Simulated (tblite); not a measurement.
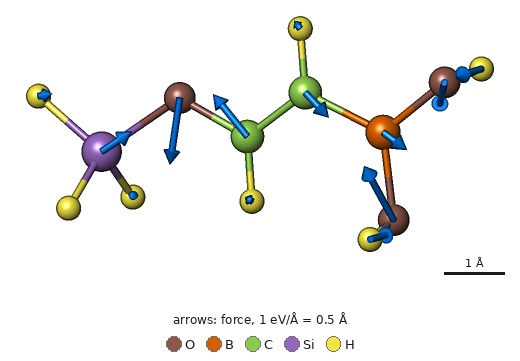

Starting geometry of C2H7BO3Si with the computed forces as blue arrows. The picture is a ball-and-stick view, seen at a tilt.

Computed with GFN2-xTB geometry optimisation, gas phase in tblite 0.8.0. 

Q: Is this structure relaxed? If not, where do the atoms go?

A: It isn't relaxed: the largest force vector, on an O atom, is 2.67 eV/Å. The final displacements follow the starting forces only in part (cosine between the two patterns 0.42). After 94 geometry steps the energy has fallen by 35.2 kcal/mol. The largest move after the best rigid fit is that of an H atom, 0.96 Å. Largest moves by element: H 0.96 Å, O 0.40 Å, C 0.21 Å, B 0.13 Å, Si 0.07 Å. Some distances before and after: B–O 1.473 → 1.353 Å, O–Si 1.744 → 1.627 Å, B–O 1.444 → 1.366 Å, C–O 1.392 → 1.342 Å. Among the angles between lasting bonds that change: C–O–Si 121.3° → 133.2°, B–O–H 105.1° → 115.9°, O–Si–H 109.8° → 99.3°. Among other motions, groups turn about B–O by about 90°, B–O by about 90°.

The GFN2-xTB geometry optimisation behind this (14 atoms in its input) took 0.91 s of wall time on one thread of Arm Neoverse N1, with a peak memory of 0.18 GiB. The host was shared with other jobs, which can slow a run.
